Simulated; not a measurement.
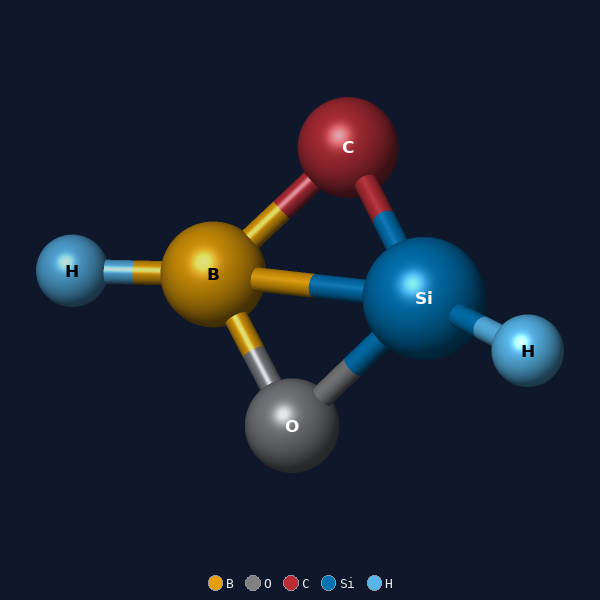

A ball-and-stick model of a molecule. Every bond is drawn as one stick, whatever its order.

The species is neutral and a spin doublet. Computed geometry: PBE0-D4/def2-TZVP optimisation. No frequency run is at hand to confirm it as a minimum.

What does the picture show?

Formula CH₂BOSi. The point group is C1. It is an open-shell species.

More results for the same structure follow; atom numbers are the same in all pictures, views and colours differ.

**Dipole moment**

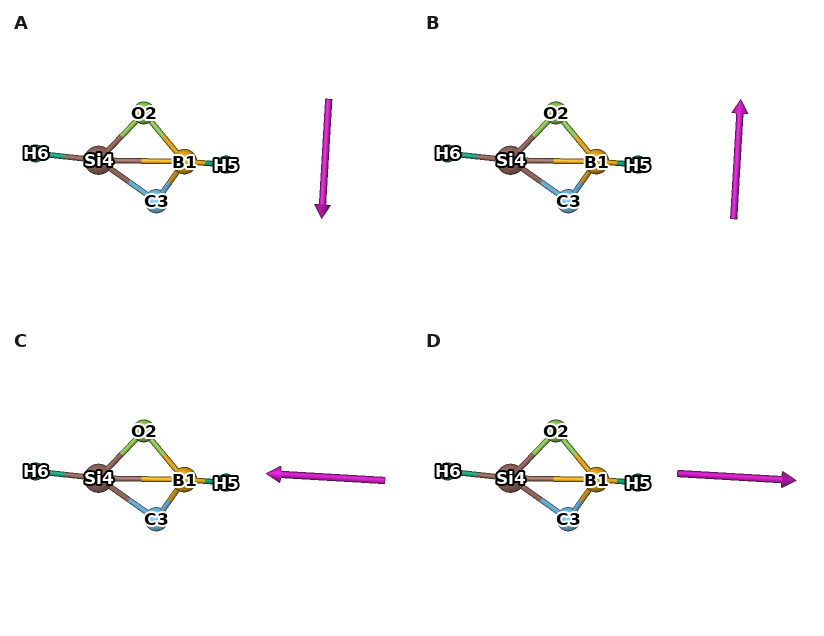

The same molecule four times, each with an arrow. No frequency run is at hand to confirm it as a minimum. Properties computed with UKS PBE0-D4/def2-TZVP.

> Which arrow points along the dipole moment, from the negative to the positive end?

C. The dipole moment is 2.95 D; it points from the side of H5 to the side of H6 (the outermost atoms at the two ends).

**Electronic properties**

No frequency run is at hand to confirm it as a minimum. Level of theory: UKS PBE0-D4/def2-TZVPP.

Predict the main results.

- HOMO energy (Kohn–Sham orbital): −6.80 eV
- ⟨S²⟩ of the determinant: 0.759

**Charges**

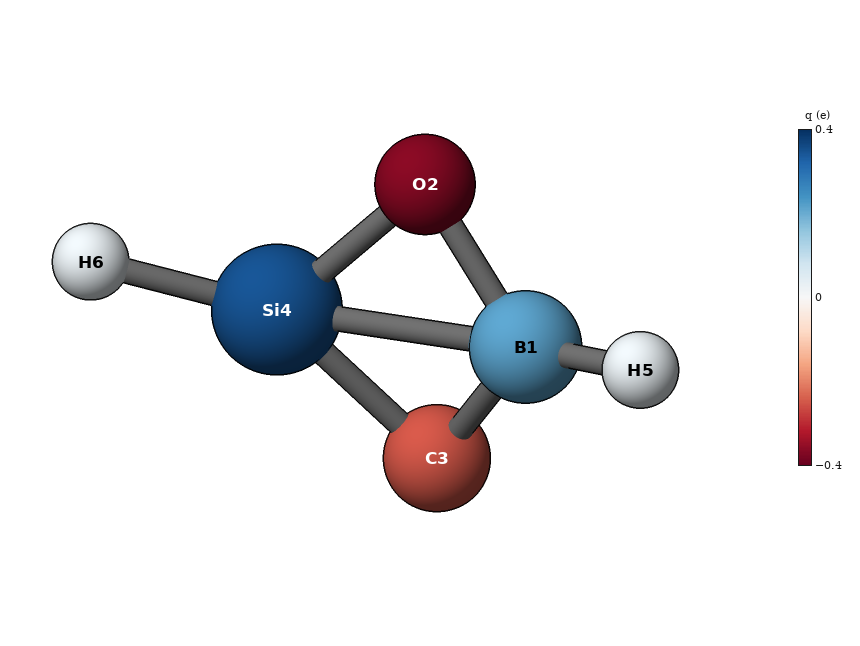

Atoms are coloured by their Mulliken charges. No frequency run is at hand to confirm it as a minimum. Method: UKS PBE0-D4/def2-TZVP.

> Which atom carries the highest charge (most positive or least negative)?

Si4 (0.35 e).

> And the lowest?

O2 (−0.36 e).

Give the Mulliken charges atom by atom.

```tsv
atom	value (e)
B1	0.21
O2	−0.36
C3	−0.25
Si4	0.35
H5	0.03
H6	0.03
```

Mulliken values depend strongly on the basis set and can even reverse the polarity of a bond.

Wall-clock times with 6 atoms in the input: PBE0-D4/def2-TZVPP, 6 s; PBE0-D4/def2-TZVP, 56 s. They ran on 2 threads of Arm Neoverse V2. Launch command: `dft run in.yaml --threads 2 --pin off --events-out ev --progress --plain --max-ram 4352MiB`. Each time covers all that its run computed. The hosts were shared with other jobs. The program was a development build.
